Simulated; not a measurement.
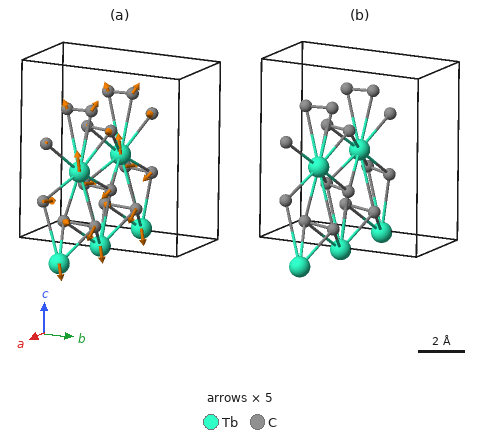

The structure of solid TbC₄ (a generated structure, set up in P1) (coarse preliminary run) before (left) and after (right) a relaxation, at one scale. The orange arrows give the displacements (the part carried along by the change of the cell is left out), 5 times their true length.

The picture is a ball-and-stick view of the cell of the calculation, repeated 2 × 1 × 1 with one cell outlined, seen slightly off an axis.

Theory: DFT PBE, scalar-relativistic, plane waves, PAW; 4f electrons in the core of a trivalent norm-conserving potential. (plane-wave cutoff 690 eV; k-point mesh 6 × 4 × 4; occupations gaussian; smearing width 0.2 eV; no spin polarisation; cell and atoms relaxed; force threshold 0.025 eV/Å; at most 60 steps)

What changed between the two?

Answer. The run was cut off at its time limit before the relaxation converged, so the last structure is only a point on the way. Over 1 geometry step the energy falls by 216 meV per atom. Largest force component: 8.4 eV/Å at the start, 3.5 eV/Å at the end. Pressure: −1.01 GPa at the start and −1.51 GPa at the end. The largest move relative to the cell is that of a Tb atom, 0.20 Å roughly along +c. By element the largest moves are Tb 0.20 Å, C 0.18 Å. Cell: a 4.736 → 4.734 Å (−0.1 %), b 7.523 → 7.503 Å (−0.3 %), c 7.952 → 7.991 Å (+0.5 %), α 92.9° → 93.2°, β 92.0° → 91.7°, γ 90.8° → 90.6°. Volume +0.2 %. Near-neighbour distances that change, for instance: C–Tb 2.530 → 2.854 Å, C–Tb 2.662 → 2.897 Å, C–Tb 2.878 → 2.698 Å, C–Tb 2.385 → 2.553 Å. Bond angles that change, for instance: Tb–C–C 84.7° → 96.5°, Tb–C–C 78.0° → 88.5°, Tb–C–C 81.1° → 91.1°. The space group stays P1 (No. 1). Cost: 9.2 min on 1 thread of Arm Neoverse V1 (shared host), peak memory 1.2 GiB.

Limits of the set-up: layers or molecules are held without a dispersion correction, so their spacing is unreliable.
